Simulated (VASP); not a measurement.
Geometry relaxation, with input and output: GaWS2N (part 1 of 4)

The run: geometry relaxation of GaWS2N (interface cell, 5 atoms in the cell). Method and program: Kohn-Sham DFT of a periodic cell, PBEsol with D3(BJ), VASP PAW PBE potentials, recommended, no spin polarisation (VASP 6.6.1).

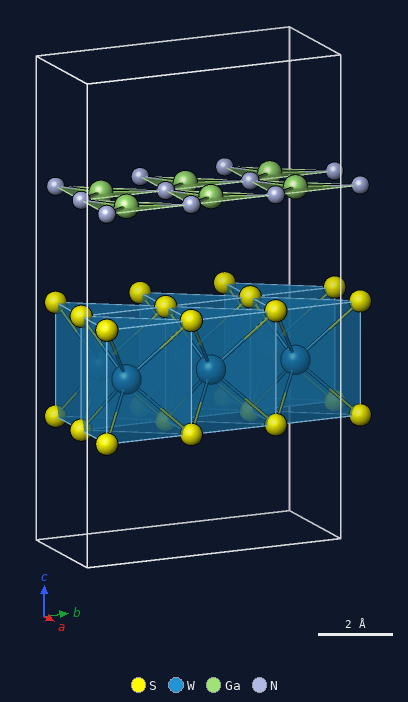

**Figure 1.** The starting structure (polyhedral view of the 2 × 3 repeat of the cell, with the vacuum cut short, seen slightly off an axis; polyhedra are completed across the faces of the cell). An atom can appear more than once, as a periodic image.

## INCAR
```
  ALGO = Fast
  DIPOL = 0.5 0.5 0.514
  EDIFF = 1E-6
  EDIFFG = -0.006
  ENCUT = 520
  GGA = PS
  IBRION = 2
  IDIPOL = 3
  ISIF = 2
  ISMEAR = 0
  IVDW = 12
  LASPH = True
  LCHARG = False
  LDIPOL = True
  LREAL = False
  LWAVE = False
  NELM = 100
  NSW = 90
  PREC = Accurate
  SIGMA = 0.04
```

## KPOINTS
```
k-points
0
Gamma
  12 12 1
```

## POSCAR
```
GaWS2N
1.0
    3.1512655893      0.0000000000      0.0000000000
   -1.5756327947      2.7290760246      0.0000000000
    0.0000000000      0.0000000000     21.3400000000
S W Ga N
2 1 1 1
Selective dynamics
Direct
    0.6666670000      0.3333330000      0.3514526710  F F T
    0.6666670000      0.3333330000      0.4985941893  T T T
    0.3333330000      0.6666670000      0.4250234302  T T T
    0.3333330000      0.6666670000      0.6485473290  F F T
    0.6666670000      0.3333330000      0.6485473290  T T T
```

Machine: 1 thread of Intel Xeon (Granite Rapids), 64 GiB of memory available, shared host.

Command:
```bash
cat potpaw_PBE.64/S/POTCAR potpaw_PBE.64/W_sv/POTCAR potpaw_PBE.64/Ga_d/POTCAR potpaw_PBE.64/N/POTCAR > POTCAR
mpirun -np 1 vasp_std > vasp.out
```

## OSZICAR
```
N       E                     dE             d eps       ncg     rms          rms(c)
DAV:   1     0.437361433507E+03    0.43736E+03   -0.22679E+04  1220   0.173E+03
DAV:   2     0.135661080502E+02   -0.42380E+03   -0.41700E+03  1162   0.434E+02
DAV:   3    -0.390037505079E+02   -0.52570E+02   -0.51907E+02  1250   0.142E+02
DAV:   4    -0.415841875805E+02   -0.25804E+01   -0.25681E+01  1406   0.330E+01
DAV:   5    -0.416344897916E+02   -0.50302E-01   -0.50167E-01  1424   0.463E+00    0.290E+01
RMM:   6    -0.374245490087E+02    0.42099E+01   -0.14962E+01  1213   0.197E+01    0.117E+01
RMM:   7    -0.374723045484E+02   -0.47756E-01   -0.37623E+00  1358   0.999E+00    0.475E+00
RMM:   8    -0.374436255105E+02    0.28679E-01   -0.56365E-01  1365   0.397E+00    0.851E-01
RMM:   9    -0.374501459745E+02   -0.65205E-02   -0.19219E-01  1469   0.205E+00    0.529E-01
RMM:  10    -0.374500419991E+02    0.10398E-03   -0.52884E-02  1337   0.118E+00    0.145E-01
RMM:  11    -0.374521817001E+02   -0.21397E-02   -0.30671E-02  1498   0.587E-01    0.106E-01
RMM:  12    -0.374534085371E+02   -0.12268E-02   -0.12001E-02  1347   0.376E-01    0.143E-01
RMM:  13    -0.374537113947E+02   -0.30286E-03   -0.71110E-03  1286   0.290E-01    0.318E-02
RMM:  14    -0.374541536339E+02   -0.44224E-03   -0.35323E-03  1444   0.177E-01    0.225E-02
RMM:  15    -0.374544342930E+02   -0.28066E-03   -0.20564E-03  1315   0.131E-01    0.114E-02
RMM:  16    -0.374546260410E+02   -0.19175E-03   -0.11941E-03  1295   0.823E-02    0.101E-02
RMM:  17    -0.374547929852E+02   -0.16694E-03   -0.61426E-04  1129   0.574E-02    0.694E-03
RMM:  18    -0.374549171494E+02   -0.12416E-03   -0.41269E-04  1012   0.409E-02    0.836E-03
RMM:  19    -0.374550267162E+02   -0.10957E-03   -0.22304E-04  1106   0.355E-02    0.348E-03
RMM:  20    -0.374550597081E+02   -0.32992E-04   -0.14065E-04   925   0.250E-02    0.295E-03
RMM:  21    -0.374550754090E+02   -0.15701E-04   -0.77140E-05   864   0.184E-02    0.208E-03
RMM:  22    -0.374550857597E+02   -0.10351E-04   -0.48768E-05   822   0.144E-02    0.904E-04
RMM:  23    -0.374550917466E+02   -0.59869E-05   -0.27692E-05   766   0.112E-02    0.773E-04
RMM:  24    -0.374550942220E+02   -0.24754E-05   -0.18078E-05   729   0.904E-03    0.309E-04
RMM:  25    -0.374550957510E+02   -0.15290E-05   -0.10833E-05   673   0.705E-03    0.201E-04
RMM:  26    -0.374550966738E+02   -0.92283E-06   -0.67203E-06   590   0.618E-03
   1 F= -.38608824E+02 E0= -.38608824E+02  d E =-.386088E+02
       N       E                     dE             d eps       ncg     rms          rms(c)
DAV:   1    -0.374568581391E+02   -0.17624E-02   -0.49407E-01  1202   0.405E+00    0.426E-01
RMM:   2    -0.374578042191E+02   -0.94608E-03   -0.12991E-02  1218   0.780E-01    0.198E-01
RMM:   3    -0.374580071946E+02   -0.20298E-03   -0.30386E-03  1438   0.363E-01    0.106E-01
RMM:   4    -0.374580251919E+02   -0.17997E-04   -0.53196E-04  1394   0.156E-01    0.241E-02
RMM:   5    -0.374580368952E+02   -0.11703E-04   -0.13669E-04  1451   0.732E-02    0.172E-02
RMM:   6    -0.374580410938E+02   -0.41986E-05   -0.41592E-05  1252   0.349E-02    0.107E-02
RMM:   7    -0.374580452590E+02   -0.41652E-05   -0.14813E-05   988   0.210E-02    0.230E-03
RMM:   8    -0.374580480980E+02   -0.28390E-05   -0.74592E-06   800   0.136E-02    0.214E-03
RMM:   9    -0.374580489675E+02   -0.86947E-06   -0.28075E-06   686   0.990E-03
   2 F= -.38612111E+02 E0= -.38612111E+02  d E =-.328687E-02
       N       E                     dE             d eps       ncg     rms          rms(c)
DAV:   1    -0.374580342241E+02    0.13874E-04   -0.45124E-02  1176   0.122E+00    0.126E-01
RMM:   2    -0.374581231886E+02   -0.88965E-04   -0.11987E-03  1205   0.236E-01    0.612E-02
RMM:   3    -0.374581416994E+02   -0.18511E-04   -0.28267E-04  1362   0.111E-01    0.299E-02
RMM:   4    -0.374581439718E+02   -0.22724E-05   -0.47778E-05  1292   0.475E-02    0.465E-03
RMM:   5    -0.374581454770E+02   -0.15052E-05   -0.11405E-05   988   0.222E-02    0.454E-03
RMM:   6    -0.374581463002E+02   -0.82315E-06   -0.38436E-06   712   0.136E-02
   3 F= -.38612308E+02 E0= -.38612308E+02  d E =-.348417E-02
       N       E                     dE             d eps       ncg     rms          rms(c)
DAV:   1    -0.374586175923E+02   -0.47212E-03   -0.31502E-01  1054   0.463E+00    0.898E-02
RMM:   2    -0.374597662580E+02   -0.11487E-02   -0.13679E-02  1282   0.859E-01    0.396E-02
RMM:   3    -0.374599195557E+02   -0.15330E-03   -0.17925E-03  1320   0.301E-01    0.336E-02
RMM:   4    -0.374599279750E+02   -0.84193E-05   -0.33770E-04  1404   0.124E-01    0.210E-02
RMM:   5    -0.374599245295E+02    0.34455E-05   -0.94713E-05  1297   0.588E-02    0.374E-03
RMM:   6    -0.374599269986E+02   -0.24690E-05   -0.23924E-05  1057   0.285E-02    0.222E-03
RMM:   7    -0.374599290341E+02   -0.20355E-05   -0.70145E-06   841   0.161E-02    0.154E-03
RMM:   8    -0.374599310903E+02   -0.20562E-05   -0.25613E-06   664   0.999E-03    0.687E-04
RMM:   9    -0.374599318883E+02   -0.79797E-06   -0.11738E-06   607   0.752E-03
   4 F= -.38613443E+02 E0= -.38613443E+02  d E =-.113546E-02
       N       E                     dE             d eps       ncg     rms          rms(c)
DAV:   1    -0.374575933066E+02    0.23378E-02   -0.10089E+00  1034   0.829E+00    0.161E-01
RMM:   2    -0.374613533996E+02   -0.37601E-02   -0.44665E-02  1285   0.156E+00    0.703E-02
RMM:   3    -0.374618496474E+02   -0.49625E-03   -0.57548E-03  1319   0.531E-01    0.615E-02
RMM:   4    -0.374618751395E+02   -0.25492E-04   -0.10190E-03  1402   0.218E-01    0.409E-02
RMM:   5    -0.374618549878E+02    0.20152E-04   -0.32023E-04  1327   0.108E-01    0.729E-03
RMM:   6    -0.374618629685E+02   -0.79807E-05   -0.80790E-05  1331   0.531E-02    0.448E-03
RMM:   7    -0.374618682308E+02   -0.52623E-05   -0.21498E-05  1034   0.250E-02    0.314E-03
RMM:   8    -0.374618732118E+02   -0.49810E-05   -0.73163E-06   830   0.150E-02    0.132E-03
RMM:   9    -0.374618761122E+02   -0.29004E-05   -0.32344E-06   721   0.104E-02    0.711E-04
RMM:  10    -0.374618802531E+02   -0.41409E-05   -0.15787E-06   627   0.746E-03    0.619E-04
RMM:  11    -0.374618827874E+02   -0.25343E-05   -0.73925E-07   597   0.623E-03    0.353E-04
RMM:  12    -0.374618837662E+02   -0.97883E-06   -0.45984E-07   523   0.428E-03
   5 F= -.38614232E+02 E0= -.38614232E+02  d E =-.192397E-02
       N       E                     dE             d eps       ncg     rms          rms(c)
DAV:   1    -0.374625635222E+02   -0.68073E-03   -0.53767E-02  1070   0.133E+00    0.567E-02
RMM:   2    -0.374626639800E+02   -0.10046E-03   -0.12083E-03  1249   0.240E-01    0.183E-02
RMM:   3    -0.374626801207E+02   -0.16141E-04   -0.21620E-04  1343   0.101E-01    0.146E-02
RMM:   4    -0.374626810514E+02   -0.93074E-06   -0.40338E-05  1182   0.419E-02    0.642E-03
RMM:   5    -0.374626811389E+02   -0.87427E-07   -0.10732E-05   957   0.214E-02    0.163E-03
RMM:   6    -0.374626816221E+02   -0.48323E-06   -0.25082E-06   673   0.119E-02
   6 F= -.38614719E+02 E0= -.38614719E+02  d E =-.487070E-03
       N       E                     dE             d eps       ncg     rms          rms(c)
DAV:   1    -0.374634091442E+02   -0.72801E-03   -0.48459E-01  1030   0.400E+00    0.167E-01
RMM:   2    -0.374643286880E+02   -0.91954E-03   -0.11003E-02  1238   0.727E-01    0.552E-02
RMM:   3    -0.374644701891E+02   -0.14150E-03   -0.19275E-03  1380   0.304E-01    0.441E-02
RMM:   4    -0.374644821336E+02   -0.11945E-04   -0.38588E-04  1408   0.127E-01    0.206E-02
RMM:   5    -0.374644814456E+02    0.68808E-06   -0.89685E-05  1241   0.578E-02    0.584E-03
RMM:   6    -0.374644841182E+02   -0.26726E-05   -0.19986E-05  1060   0.280E-02    0.313E-03
RMM:   7    -0.374644863023E+02   -0.21842E-05   -0.63918E-06   803   0.160E-02    0.235E-03
RMM:   8    -0.374644880209E+02   -0.17186E-05   -0.23591E-06   665   0.105E-02    0.107E-03
RMM:   9    -0.374644896530E+02   -0.16321E-05   -0.10091E-06   613   0.735E-03    0.685E-04
RMM:  10    -0.374644917078E+02   -0.20548E-05   -0.59740E-07   593   0.553E-03    0.243E-04
RMM:  11    -0.374644920434E+02   -0.33560E-06   -0.31315E-07   546   0.414E-03
   7 F= -.38615598E+02 E0= -.38615598E+02  d E =-.136568E-02
       N       E                     dE             d eps       ncg     rms          rms(c)
DAV:   1    -0.374611749453E+02    0.33168E-02   -0.19356E+00  1014   0.798E+00    0.330E-01
RMM:   2    -0.374648448899E+02   -0.36699E-02   -0.43980E-02  1232   0.146E+00    0.110E-01
RMM:   3    -0.374654596616E+02   -0.61477E-03   -0.82043E-03  1377   0.617E-01    0.877E-02
RMM:   4    -0.374654958134E+02   -0.36152E-04   -0.13504E-03  1446   0.244E-01    0.429E-02
RMM:   5    -0.374654821150E+02    0.13698E-04   -0.34970E-04  1319   0.112E-01    0.123E-02
RMM:   6    -0.374654915013E+02   -0.93862E-05   -0.77275E-05  1335   0.542E-02    0.723E-03
RMM:   7    -0.374654992157E+02   -0.77144E-05   -0.28081E-05  1093   0.264E-02    0.599E-03
RMM:   8    -0.374655028886E+02   -0.36729E-05   -0.77483E-06   829   0.162E-02    0.256E-03
RMM:   9    -0.374655077710E+02   -0.48824E-05   -0.42645E-06   697   0.111E-02    0.125E-03
RMM:  10    -0.374655120661E+02   -0.42951E-05   -0.18034E-06   642   0.852E-03    0.669E-04
RMM:  11    -0.374655140481E+02   -0.19820E-05   -0.11114E-06   618   0.575E-03    0.623E-04
RMM:  12    -0.374655164461E+02   -0.23980E-05   -0.68542E-07   595   0.475E-03    0.398E-04
RMM:  13    -0.374655174223E+02   -0.97627E-06   -0.41330E-07   539   0.392E-03
   8 F= -.38614762E+02 E0= -.38614762E+02  d E =-.529724E-03
       N       E                     dE             d eps       ncg     rms          rms(c)
DAV:   1    -0.374627252391E+02    0.27912E-02   -0.10622E+00  1016   0.588E+00    0.263E-01
RMM:   2    -0.374647340551E+02   -0.20088E-02   -0.23966E-02  1238   0.107E+00    0.811E-02
RMM:   3    -0.374650601634E+02   -0.32611E-03   -0.42304E-03  1359   0.449E-01    0.684E-02
RMM:   4    -0.374650895690E+02   -0.29406E-04   -0.81904E-04  1429   0.186E-01    0.316E-02
RMM:   5    -0.374650855082E+02    0.40607E-05   -0.21839E-04  1333   0.852E-02    0.115E-02
RMM:   6    -0.374650878569E+02   -0.23487E-05   -0.41456E-05  1204   0.403E-02    0.507E-03
RMM:   7    -0.374650888216E+02   -0.96463E-06   -0.14336E-05   966   0.211E-02    0.429E-03
RMM:   8    -0.374650890909E+02   -0.26928E-06   -0.45449E-06   740   0.132E-02
   9 F= -.38615712E+02 E0= -.38615712E+02  d E =-.147972E-02
       N       E                     dE             d eps       ncg     rms          rms(c)
DAV:   1    -0.374655909509E+02   -0.50213E-03   -0.31787E-02  1096   0.153E+00    0.346E-02
RMM:   2    -0.374657113209E+02   -0.12037E-03   -0.13539E-03  1244   0.296E-01    0.980E-03
RMM:   3    -0.374657448921E+02   -0.33571E-04   -0.31158E-04  1423   0.127E-01    0.109E-02
RMM:   4    -0.374657492860E+02   -0.43939E-05   -0.41595E-05  1317   0.472E-02    0.958E-03
RMM:   5    -0.374657497088E+02   -0.42272E-06   -0.83907E-06   899   0.213E-02
  10 F= -.38616027E+02 E0= -.38616027E+02  d E =-.315476E-03
       N       E                     dE             d eps       ncg     rms          rms(c)
DAV:   1    -0.374662391040E+02   -0.48982E-03   -0.28553E-01  1044   0.458E+00    0.108E-01
RMM:   2    -0.374673143377E+02   -0.10752E-02   -0.12210E-02  1239   0.901E-01    0.315E-02
RMM:   3    -0.374676338544E+02   -0.31952E-03   -0.30308E-03  1454   0.393E-01    0.309E-02
RMM:   4    -0.374676739097E+02   -0.40055E-04   -0.38724E-04  1502   0.141E-01    0.255E-02
RMM:   5    -0.374676761489E+02   -0.22392E-05   -0.77300E-05  1334   0.594E-02    0.799E-03
RMM:   6    -0.374676801615E+02   -0.40126E-05   -0.27669E-05  1119   0.306E-02    0.679E-03
RMM:   7    -0.374676806377E+02   -0.47622E-06   -0.90127E-06   813   0.186E-02
  11 F= -.38616923E+02 E0= -.38616923E+02  d E =-.121142E-02
       N       E                     dE             d eps       ncg     rms          rms(c)
DAV:   1    -0.374653570127E+02    0.23231E-02   -0.11442E+00  1038   0.918E+00    0.212E-01
RMM:   2    -0.374697667306E+02   -0.44097E-02   -0.49520E-02  1230   0.183E+00    0.599E-02
RMM:   3    -0.374711296934E+02   -0.13630E-02   -0.12967E-02  1434   0.809E-01    0.651E-02
RMM:   4    -0.374712977629E+02   -0.16807E-03   -0.16648E-03  1512   0.289E-01    0.542E-02
RMM:   5    -0.374713033985E+02   -0.56356E-05   -0.31491E-04  1408   0.120E-01    0.189E-02
RMM:   6    -0.374713194862E+02   -0.16088E-04   -0.12057E-04  1299   0.643E-02    0.153E-02
RMM:   7    -0.374713205314E+02   -0.10453E-05   -0.37664E-05  1188   0.348E-02    0.811E-03
RMM:   8    -0.374713223646E+02   -0.18332E-05   -0.22934E-05  1044   0.244E-02    0.396E-03
RMM:   9    -0.374713232949E+02   -0.93028E-06   -0.62696E-06   754   0.147E-02
  12 F= -.38618498E+02 E0= -.38618498E+02  d E =-.278625E-02
       N       E                     dE             d eps       ncg     rms          rms(c)
DAV:   1    -0.374531568747E+02    0.18165E-01   -0.45727E+00  1038   0.184E+01    0.435E-01
RMM:   2    -0.374711684568E+02   -0.18012E-01   -0.20282E-01  1223   0.373E+00    0.125E-01
RMM:   3    -0.374769600884E+02   -0.57916E-02   -0.55452E-02  1433   0.166E+00    0.134E-01
RMM:   4    -0.374776967048E+02   -0.73662E-03   -0.70950E-03  1512   0.594E-01    0.114E-01
RMM:   5    -0.374777181703E+02   -0.21465E-04   -0.13220E-03  1469   0.245E-01    0.487E-02
RMM:   6    -0.374777768582E+02   -0.58688E-04   -0.51206E-04  1304   0.137E-01    0.327E-02
RMM:   7    -0.374777795666E+02   -0.27084E-05   -0.16847E-04  1399   0.716E-02    0.177E-02
RMM:   8    -0.374777828437E+02   -0.32771E-05   -0.81707E-05  1212   0.424E-02    0.700E-03
RMM:   9    -0.374777857817E+02   -0.29380E-05   -0.21318E-05   935   0.241E-02    0.330E-03
RMM:  10    -0.374777887804E+02   -0.29987E-05   -0.10433E-05   780   0.151E-02    0.228E-03
RMM:  11    -0.374777902814E+02   -0.15011E-05   -0.55160E-06   707   0.111E-02    0.163E-03
RMM:  12    -0.374777919334E+02   -0.16519E-05   -0.23232E-06   652   0.834E-03    0.120E-03
RMM:  13    -0.374777936992E+02   -0.17659E-05   -0.11552E-06   625   0.645E-03    0.677E-04
RMM:  14    -0.374777942342E+02   -0.53498E-06   -0.57710E-07   581   0.499E-03
  13 F= -.38620842E+02 E0= -.38620842E+02  d E =-.513067E-02
       N       E                     dE             d eps       ncg     rms          rms(c)
DAV:   1    -0.373811499022E+02    0.96644E-01   -0.18432E+01  1038   0.374E+01    0.911E-01
RMM:   2    -0.374593294441E+02   -0.78180E-01   -0.87894E-01  1209   0.792E+00    0.262E-01
RMM:   3    -0.374840986331E+02   -0.24769E-01   -0.23830E-01  1437   0.345E+00    0.292E-01
RMM:   4    -0.374873945023E+02   -0.32959E-02   -0.32471E-02  1533   0.126E+00    0.254E-01
RMM:   5    -0.374874856971E+02   -0.91195E-04   -0.52216E-03  1507   0.486E-01    0.151E-01
RMM:   6    -0.374876477374E+02   -0.16204E-03   -0.26968E-03  1254   0.319E-01    0.833E-02
RMM:   7    -0.374876365912E+02    0.11146E-04   -0.71241E-04  1450   0.153E-01    0.542E-02
RMM:   8    -0.374876251439E+02    0.11447E-04   -0.34119E-04  1251   0.880E-02    0.154E-02
RMM:   9    -0.374876369086E+02   -0.11765E-04   -0.12269E-04  1352   0.547E-02    0.137E-02
RMM:  10    -0.374876416056E+02   -0.46971E-05   -0.39100E-05  1123   0.324E-02    0.613E-03
RMM:  11    -0.374876453047E+02   -0.36991E-05   -0.17813E-05   889   0.185E-02    0.190E-03
RMM:  12    -0.374876494325E+02   -0.41278E-05   -0.91355E-06   836   0.145E-02    0.534E-03
RMM:  13    -0.374876518033E+02   -0.23708E-05   -0.48148E-06   757   0.126E-02    0.269E-03
RMM:  14    -0.374876540211E+02   -0.22178E-05   -0.18119E-06   644   0.795E-03    0.407E-04
RMM:  15    -0.374876570448E+02   -0.30237E-05   -0.10557E-06   607   0.589E-03    0.199E-03
RMM:  16    -0.374876585248E+02   -0.14800E-05   -0.64305E-07   585   0.503E-03    0.376E-04
RMM:  17    -0.374876591283E+02   -0.60354E-06   -0.37757E-07   565   0.386E-03
  14 F= -.38622494E+02 E0= -.38622494E+02  d E =-.678213E-02
```

Cost: the PBEsol+D3(BJ) relaxation behind this (5 atoms in its input) needed 23 min on one MPI rank of Intel Xeon 6975P-C (Granite Rapids). The machine was shared with other jobs, which can slow a run.
